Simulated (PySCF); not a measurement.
C5H9NSi

```xyz
16

C     0.8713    1.1691    2.1838
C     0.9388    0.2142    1.4387
C     0.9856   -0.9205    0.5544
C     1.5959   -0.8092   -0.8171
C     0.1090   -0.9585   -0.6928
Si   -1.0495    0.4688   -1.0599
N    -2.2751    0.5136    0.1614
H     0.8368    2.0201    2.8382
H     1.1225   -1.8782    1.0681
H     2.1819   -1.6619   -1.1694
H     1.9937    0.1678   -1.1064
H    -0.2947   -1.9533   -0.9113
H    -1.7402    0.2497   -2.3683
H    -0.1963    1.6977   -1.1993
H    -3.1240    1.0404   -0.0123
H    -1.9626    0.6477    1.1189
```

Geometry: PBE0-D3(BJ)/def2-SVP.

Computed with PBE0/pcSseg-1, SCF density, gas phase, non-relativistic (PySCF).

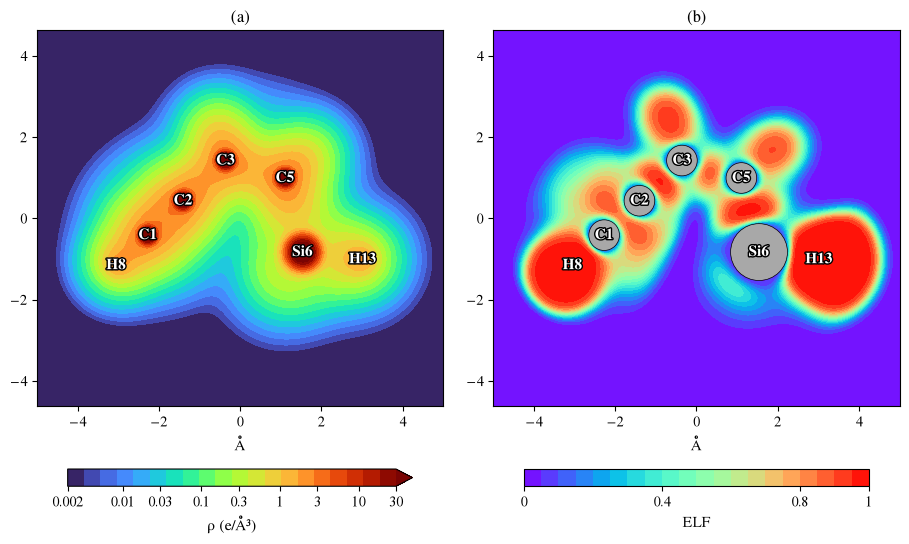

Figure 1. (a) electron density; (b) ELF on the plane of atoms C2, C3 and C5. Grey discs cover the atomic cores in the ELF map.

> What does the map show?

The section cuts through C, Si and H sites. C–C (1.21 Å): the density is about 2.7 e/Å³ at the midpoint; the ELF peaks at about 0.85 between the atoms (a short, multiple covalent bond). C–Si (1.87 Å): ρ is about 0.95 e/Å³ halfway; the ELF peaks at about 0.95 between the atoms; a shared electron pair. C–H (1.07 Å): the density is about 2 e/Å³ at the midpoint; the ELF climbs to about 1 towards the hydrogen, as it does in any bond to H; a covalent bond by its length. Si–H (1.50 Å): ρ is about 0.78 e/Å³ halfway; the ELF climbs to about 1 towards the hydrogen.

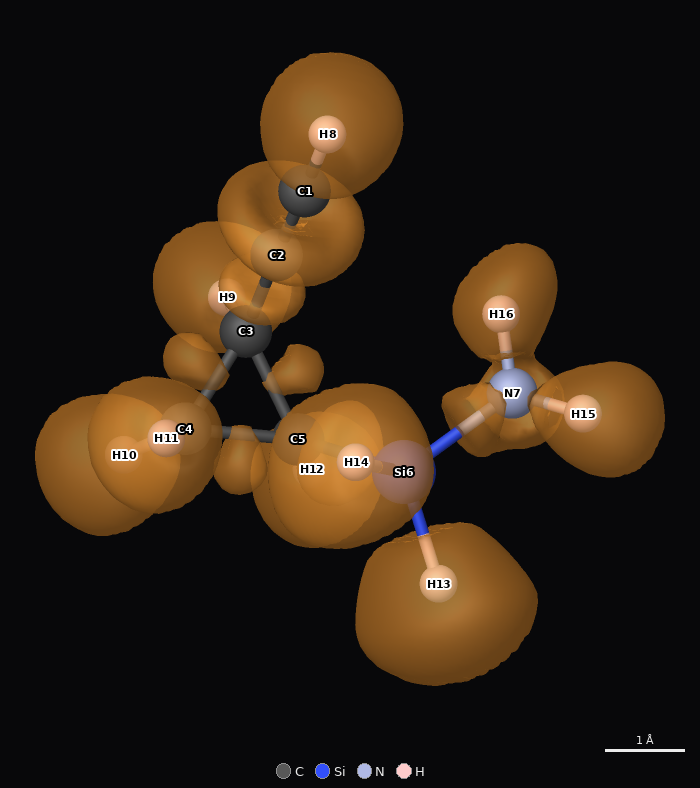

Figure 2. Isosurface of the electron localisation function at 0.8 (orange), seen at a tilt. Only the valence region is drawn (cores and ρ < 0.01 e/Å³ removed).

> Identify the bonds, lone pairs and shells in this picture.

The ELF exceeds this value in five regions between bonded C–C atoms (shared pairs), one region between bonded C–Si atoms (shared pairs), seven regions around hydrogen nuclei and one joined region spread over several atoms (H, N), in which their bonds and any lone pairs are merged. Along the contacts the grid gives the following. Si–N (1.73 Å): the ELF peaks at about 0.90 between the atoms: a polar covalent bond.

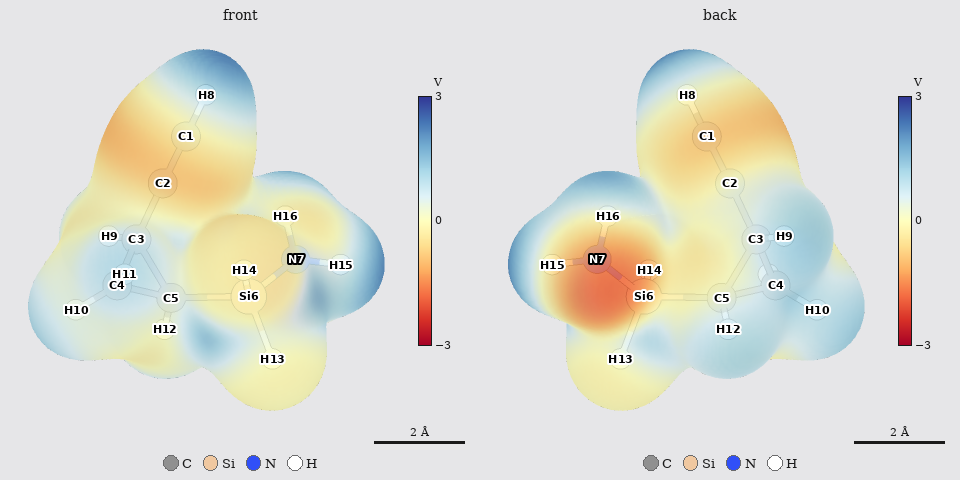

Figure 3. The molecular electrostatic potential painted on the density surface at 0.004 e/bohr³, seen from the front and from behind; the colour scale runs from red (negative) to blue (positive).

> Where is the surface potential most negative and most positive?

The most negative region (about −1.8 V, or −42 kcal/mol for a unit charge) lies over N7, the most positive (about +2.1 V, or +48 kcal/mol for a unit charge) over H8 and H15. N7 is a likely acceptor of a hydrogen bond.

> How polar is the molecule by this calculation?

Its dipole moment is 0.38 D.

The PBE0/pcSseg-1 NMR shielding run behind this (16 atoms in its input) took 55 s on one thread of Arm Neoverse N1, with a peak memory of 0.81 GiB. The host was shared with other jobs.
